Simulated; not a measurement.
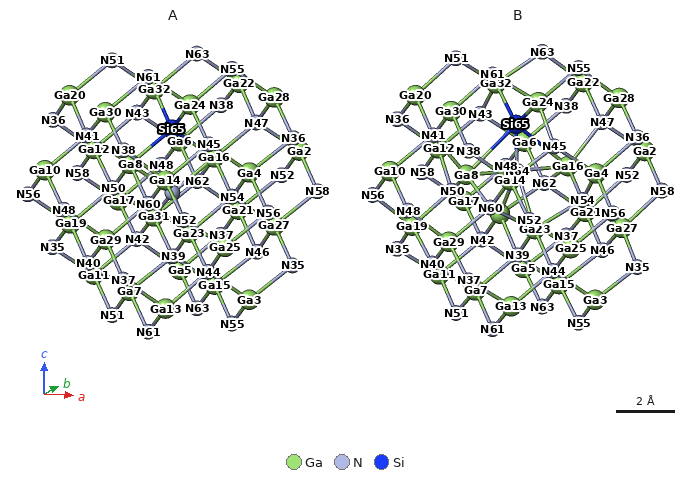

Two geometries of a defect cell of composition Ga₃₂N₃₂Si, drawn at one scale. One is the start of a relaxation, the other its converged end. Style: ball-and-stick. Shown: the atoms within 5.8 Å of the atom that moves most (axes of the cell of the calculation (origin shifted)), slightly off an axis.

Level of theory: DFT, PBEsol, PAW, plane waves. Settings: plane-wave cutoff 420 eV; k-point mesh 1 × 1 × 1; mesh shifted by (0.25, 0.25, 0.25); no spin polarisation; atoms relaxed in a fixed cell; force threshold 0.03 eV/Å; at most 80 steps.

> Which geometry has the lower energy?

Structure B is the relaxed one. The largest move is that of N64, 0.77 Å along +c. Largest moves by element: N 0.77 Å, Ga 0.49 Å, Si 0.17 Å. The cell doesn't change. Near-neighbour distances that change, for instance: N64–Si65 2.247 → 1.644 Å, Ga16–Si65 1.946 → 2.534 Å, Ga8–Si65 1.927 → 2.494 Å, Ga23–N64 1.950 → 2.369 Å. New bonds form: N64–Si65 (2.25 → 1.64 Å). Bond angles that change, for instance: Ga8–N64–Ga16 108.8° → 178.9°, N41–Ga8–N64 178.3° → 130.2°, N47–Ga16–N64 178.4° → 131.9°. After 10 geometry steps the energy has fallen by 9.732 eV per cell of the calculation. Largest force component: 6 eV/Å at the start, 0.0091 eV/Å at the end.

Cost: the PBEsol relaxation behind this (65 atoms in its input) took 2.6 min of wall time on 7 threads of Arm Neoverse V2. Command: `dft run in.yaml --threads 7 --pin off --max-ram 13300MiB --runs-dir r --events-out ev --progress --plain`. The host was shared, so the time is rough. The program was a development build.
